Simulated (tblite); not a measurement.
Geometry relaxation, with input and output: C7H11NSi2 (part 1 of 2)

The run: geometry relaxation of C7H11NSi2. Method and program: GFN2-xTB geometry optimisation, gas phase (tblite 0.8.0).

It belongs to a series of runs on one base structure; here: constitutional isomer.

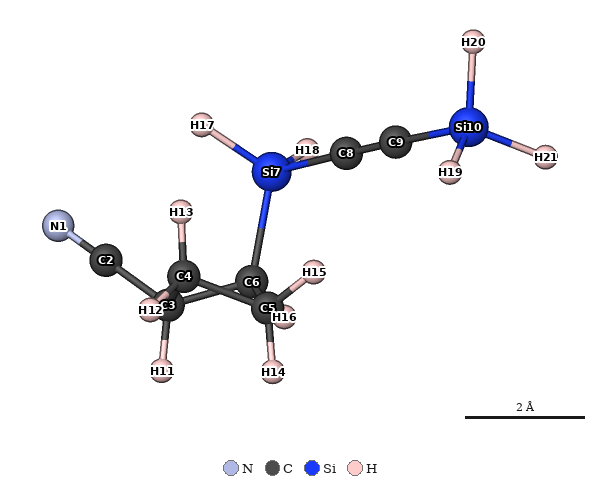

Figure 1. The starting structure (ball-and-stick view, seen at a tilt; atoms are numbered from 1 in the order of the input). Bond lengths as drawn: C–C 1.20 to 1.54 Å, C–H 1.08 to 1.11 Å, C–N 1.13 Å, C–Si 1.81 to 1.88 Å and H–Si 1.45 to 1.48 Å.

### Input
```
{"job": {"kind": "relax", "xc": "GFN2-xTB", "basis": "xTB"}, "charge": 0, "multiplicity": 1}
N     -4.085200     0.326100    -1.188800
C     -3.347100     0.231500    -0.335400
C     -2.404500     0.081100     0.764500
C     -1.330200     1.158500     0.769600
C     -0.487600     0.076700     1.457400
C     -1.289700    -0.894300     0.563500
Si    -0.465200    -0.867200    -1.128800
C      1.301100    -0.464600    -0.809400
C      2.456200    -0.212800    -0.587200
Si     4.180900     0.195300    -0.217600
H     -2.824500     0.008400     1.789500
H     -1.586200     2.011800     1.417400
H     -1.003500     1.384000    -0.246400
H     -0.732800    -0.086000     2.495700
H      0.582800     0.139700     1.177100
H     -1.407000    -1.895300     1.008700
H     -1.017300     0.157400    -2.001700
H     -0.512000    -2.200100    -1.731800
H      4.295900     1.264200     0.797900
H      4.822700     0.571900    -1.480200
H      4.844400    -0.969200     0.367600
```

The first line tells a small driver script what to run in tblite; the rest is the geometry in Å.

Launched with:
```bash
OMP_NUM_THREADS=1 python <driver script> task.json out
```

### Output
```
step      E/eV     max force
  0    -729.91418    2.463
  1    -730.01782    5.909
  2    -730.16653    2.412
  3    -730.27334    0.688
  4    -730.33879    0.626
  5    -730.37689    2.062
  6    -730.41136    0.936
  7    -730.43093    0.492
  8    -730.46156    0.334
  9    -730.48495    0.494
 10    -730.50547    0.382
 11    -730.52106    0.401
 12    -730.53758    0.321
 13    -730.55266    0.348
 14    -730.56566    0.269
 15    -730.57523    0.219
 16    -730.58249    0.228
 17    -730.58971    0.256
 18    -730.59815    0.244
 19    -730.60655    0.214
 20    -730.61329    0.202
 21    -730.61829    0.222
 22    -730.62230    0.168
 23    -730.62612    0.148
 24    -730.63061    0.169
 25    -730.63599    0.167
 26    -730.64156    0.173
 27    -730.64644    0.169
 28    -730.65075    0.160
 29    -730.65468    0.157
 30    -730.65810    0.140
 31    -730.66114    0.126
 32    -730.66402    0.117
 33    -730.66677    0.129
 34    -730.66912    0.096
 35    -730.67073    0.072
 36    -730.67182    0.081
 37    -730.67293    0.096
 38    -730.67416    0.089
 39    -730.67533    0.089
 40    -730.67633    0.066
 41    -730.67734    0.106
 42    -730.67850    0.128
 43    -730.67989    0.099
 44    -730.68129    0.063
 45    -730.68211    0.060
 46    -730.68266    0.068
 47    -730.68335    0.063
 48    -730.68401    0.068
 49    -730.68466    0.067
 50    -730.68527    0.055
 51    -730.68590    0.048
 52    -730.68646    0.058
 53    -730.68684    0.064
 54    -730.68709    0.030
 55    -730.68733    0.050
 56    -730.68759    0.041
 57    -730.68792    0.052
 58    -730.68827    0.058
 59    -730.68857    0.045
 60    -730.68883    0.039
 61    -730.68912    0.042
 62    -730.68948    0.049
 63    -730.68989    0.058
 64    -730.69027    0.054
 65    -730.69060    0.040
 66    -730.69089    0.045
 67    -730.69117    0.047
 68    -730.69147    0.057
 69    -730.69178    0.054
 70    -730.69208    0.037
 71    -730.69236    0.035
 72    -730.69258    0.026
 73    -730.69274    0.030
 74    -730.69290    0.033
 75    -730.69313    0.044
 76    -730.69344    0.061
 77    -730.69384    0.052
 78    -730.69425    0.043
 79    -730.69458    0.037
 80    -730.69491    0.044
 81    -730.69533    0.050
 82    -730.69590    0.061
 83    -730.69666    0.066
 84    -730.69751    0.078
 85    -730.69831    0.085
 86    -730.69900    0.091
 87    -730.69966    0.086
 88    -730.70036    0.062
 89    -730.70105    0.055
 90    -730.70166    0.100
 91    -730.70228    0.127
 92    -730.70303    0.109
 93    -730.70389    0.088
 94    -730.70468    0.059
 95    -730.70531    0.087
 96    -730.70584    0.096
 97    -730.70654    0.102
 98    -730.70739    0.058
 99    -730.70820    0.053
100    -730.70886    0.105
101    -730.70951    0.103
102    -730.71024    0.107
103    -730.71107    0.058
104    -730.71168    0.040
105    -730.71200    0.051
106    -730.71222    0.074
107    -730.71244    0.033
108    -730.71280    0.026
109    -730.71304    0.071
110    -730.71333    0.058
111    -730.71357    0.049
112    -730.71382    0.040
113    -730.71419    0.056
114    -730.71461    0.066
115    -730.71504    0.054
116    -730.71545    0.057
117    -730.71586    0.069
118    -730.71629    0.052
119    -730.71673    0.050
120    -730.71720    0.107
121    -730.71770    0.060
122    -730.71845    0.085
123    -730.71954    0.081
124    -730.72027    0.073
125    -730.72077    0.095
126    -730.72137    0.118
127    -730.72192    0.046
128    -730.72251    0.057
129    -730.72329    0.071
130    -730.72389    0.136
131    -730.72476    0.100
132    -730.72529    0.142
133    -730.72582    0.117
134    -730.72617    0.088
135    -730.72675    0.051
136    -730.72723    0.039
137    -730.72760    0.071
138    -730.72796    0.056
139    -730.72839    0.057
140    -730.72909    0.051
141    -730.73005    0.082
142    -730.73119    0.097
143    -730.73240    0.080
144    -730.73362    0.105
145    -730.73468    0.117
146    -730.73512    0.092
147    -730.73609    0.068
148    -730.73667    0.054
149    -730.73759    0.078
150    -730.73806    0.072
151    -730.73864    0.044
152    -730.73899    0.043
153    -730.73925    0.038
154    -730.73946    0.036
155    -730.73961    0.033
156    -730.73974    0.025
157    -730.73986    0.028
158    -730.73997    0.025
159    -730.74006    0.020
160    -730.74013    0.021
161    -730.74020    0.017
162    -730.74028    0.020
163    -730.74035    0.018
164    -730.74042    0.016
165    -730.74049    0.018
166    -730.74056    0.031
167    -730.74065    0.026
168    -730.74075    0.031
169    -730.74084    0.018
170    -730.74092    0.023
171    -730.74098    0.038
172    -730.74104    0.032
173    -730.74109    0.022
174    -730.74113    0.013
175    -730.74116    0.012
176    -730.74119    0.016
177    -730.74121    0.015
178    -730.74123    0.011
179    -730.74125    0.009
```

### Trajectory as extended XYZ (Å, eV, eV/Å), 10 of the 180 frames kept, from step=0 to step=179
```
21
Properties=species:S:1:pos:R:3:forces:R:3 step=0 energy=-729.91418
N    -4.0852    0.3261   -1.1888   -0.9640   0.2140  -1.3260
C    -3.3471    0.2315   -0.3354    0.8570  -0.5360   2.2460
C    -2.4045    0.0811    0.7645   -1.6560   0.7060  -1.3490
C    -1.3302    1.1585    0.7696   -0.4320   0.6390   1.9310
C    -0.4876    0.0767    1.4574    1.3220   0.0770  -1.7170
C    -1.2897   -0.8943    0.5635    0.9430  -1.2840   1.2340
Si   -0.4652   -0.8672   -1.1288   -0.0970  -0.7380  -0.7110
C     1.3011   -0.4646   -0.8094   -0.5410  -0.1630  -0.2830
C     2.4562   -0.2128   -0.5872   -0.0240   0.0220  -0.0070
Si    4.1809    0.1953   -0.2176    1.2230   0.3510   0.3660
H    -2.8245    0.0084    1.7895   -0.3760  -0.0600  -0.8210
H    -1.5862    2.0118    1.4174    0.2900   0.1870  -0.6580
H    -1.0035    1.3840   -0.2464    0.0320   0.4460   0.6370
H    -0.7328   -0.0860    2.4957    0.3680   0.2940   0.2330
H     0.5828    0.1397    1.1771   -0.4280  -0.0980   1.0440
H    -1.4070   -1.8953    1.0087   -0.1670   0.1070  -0.3110
H    -1.0173    0.1574   -2.0017   -0.0870   0.0210  -0.2590
H    -0.5120   -2.2001   -1.7318   -0.0690  -0.0240  -0.0170
H     4.2959    1.2642    0.7979   -0.1630  -0.0530  -0.2210
H     4.8227    0.5719   -1.4802   -0.0130   0.0440   0.0260
H     4.8444   -0.9692    0.3676   -0.0180  -0.1540  -0.0360
21
Properties=species:S:1:pos:R:3:forces:R:3 step=20 energy=-730.61329
N    -4.1390    0.3111   -1.2468    0.1970   0.0420   0.0080
C    -3.3274    0.2480   -0.4399   -0.0030  -0.0360   0.0850
C    -2.3984    0.1223    0.6465    0.0030   0.0050   0.0020
C    -1.3767    1.2331    0.9658   -0.0610   0.0360   0.0040
C    -0.4415    0.1327    1.4742   -0.0180   0.0880   0.0010
C    -1.1978   -0.8610    0.5686   -0.0250   0.0790   0.0630
Si   -0.4376   -1.0020   -1.1950   -0.0710   0.0030   0.1840
C     1.3497   -0.5891   -0.9369    0.0260   0.0170  -0.0440
C     2.4870   -0.2630   -0.6727   -0.0340  -0.0130  -0.0200
Si    4.2288    0.1918   -0.2386    0.0020  -0.0390  -0.0180
H    -2.9957   -0.0831    1.5465    0.0030  -0.0210  -0.0660
H    -1.6905    2.0141    1.6606    0.0070  -0.0960  -0.0340
H    -0.9713    1.6893    0.0621   -0.1170   0.0130   0.0160
H    -0.6243   -0.0725    2.5300    0.0730  -0.0270   0.0010
H     0.6259    0.2786    1.3107   -0.0890  -0.0700  -0.0200
H    -1.3929   -1.8348    1.0313    0.0310   0.0770  -0.1550
H    -1.0579   -0.0175   -2.0883    0.0590  -0.0040  -0.0030
H    -0.6077   -2.3603   -1.7102    0.0160  -0.0520   0.0180
H     4.2083    1.2818    0.7443   -0.0320  -0.0280  -0.0370
H     4.9079    0.6054   -1.4680    0.0050   0.0080   0.0120
H     4.8424   -1.0080    0.3374    0.0260   0.0180   0.0020
21
Properties=species:S:1:pos:R:3:forces:R:3 step=40 energy=-730.67633
N    -3.8741    0.4399   -1.4404    0.0210   0.0000   0.0630
C    -3.2385    0.2958   -0.4983    0.0400   0.0440  -0.0220
C    -2.4341    0.1118    0.6720    0.0060   0.0140  -0.0080
C    -1.4868    1.2541    1.0977   -0.0280  -0.0070  -0.0120
C    -0.4442    0.1983    1.4737   -0.0310   0.0020   0.0110
C    -1.1905   -0.8130    0.5845   -0.0130  -0.0040  -0.0230
Si   -0.4354   -1.0380   -1.1640    0.0120  -0.0400  -0.0470
C     1.3654   -0.6565   -0.9718   -0.0160  -0.0110   0.0220
C     2.5213   -0.3581   -0.7658   -0.0280   0.0070   0.0230
Si    4.2368    0.1512   -0.3027    0.0060  -0.0020  -0.0040
H    -3.0953   -0.1834    1.4956    0.0320   0.0080  -0.0240
H    -1.8376    1.9140    1.8896   -0.0390  -0.0110  -0.0310
H    -1.1677    1.8469    0.2408   -0.0330   0.0100   0.0240
H    -0.5030   -0.0718    2.5280    0.0280   0.0240   0.0210
H     0.5905    0.4192    1.2185   -0.0270  -0.0170  -0.0090
H    -1.3558   -1.7864    1.0506    0.0290  -0.0130   0.0040
H    -0.9909   -0.1115   -2.1510   -0.0120   0.0160   0.0370
H    -0.6188   -2.4371   -1.5600   -0.0060  -0.0220  -0.0180
H     4.0925    1.2392    0.6678    0.0240   0.0330   0.0260
H     4.9585    0.6034   -1.4891    0.0050   0.0150  -0.0590
H     4.8986   -1.0013    0.3058    0.0310  -0.0460   0.0260
21
Properties=species:S:1:pos:R:3:forces:R:3 step=60 energy=-730.68883
N    -3.7895    0.5525   -1.4966    0.0030  -0.0160   0.0110
C    -3.1919    0.3309   -0.5451   -0.0210  -0.0030  -0.0150
C    -2.4465    0.0876    0.6516    0.0000   0.0020   0.0070
C    -1.5631    1.2501    1.1480    0.0190   0.0060   0.0240
C    -0.4547    0.2410    1.4616    0.0120   0.0010  -0.0090
C    -1.1775   -0.8052    0.5898    0.0110   0.0120  -0.0010
Si   -0.4158   -1.0779   -1.1491   -0.0220   0.0080   0.0090
C     1.3858   -0.7162   -0.9380   -0.0060   0.0040   0.0230
C     2.5331   -0.3962   -0.7169   -0.0010   0.0100   0.0070
Si    4.2594    0.1341   -0.3198    0.0250  -0.0080  -0.0050
H    -3.1423   -0.2541    1.4237   -0.0210  -0.0050   0.0200
H    -1.9527    1.8292    1.9833   -0.0360  -0.0140  -0.0010
H    -1.2969    1.9290    0.3388    0.0180  -0.0200   0.0020
H    -0.4322   -0.0374    2.5157   -0.0110   0.0110  -0.0200
H     0.5506    0.5195    1.1515   -0.0100  -0.0020   0.0030
H    -1.3187   -1.7673    1.0888   -0.0040   0.0260  -0.0150
H    -0.9613   -0.1297   -2.1199    0.0140  -0.0010  -0.0160
H    -0.6296   -2.4740   -1.5436    0.0030   0.0040  -0.0050
H     4.1722    1.2407    0.6391   -0.0020  -0.0050  -0.0050
H     4.9080    0.5688   -1.5568    0.0120   0.0030  -0.0170
H     4.9546   -1.0082    0.2756    0.0180  -0.0120   0.0050
```

The GFN2-xTB geometry optimisation behind this (21 atoms in its input) needed 1.7 s of wall time on one thread of Arm Neoverse V2, with a peak memory of 0.18 GiB. The host was shared, so the time is rough.
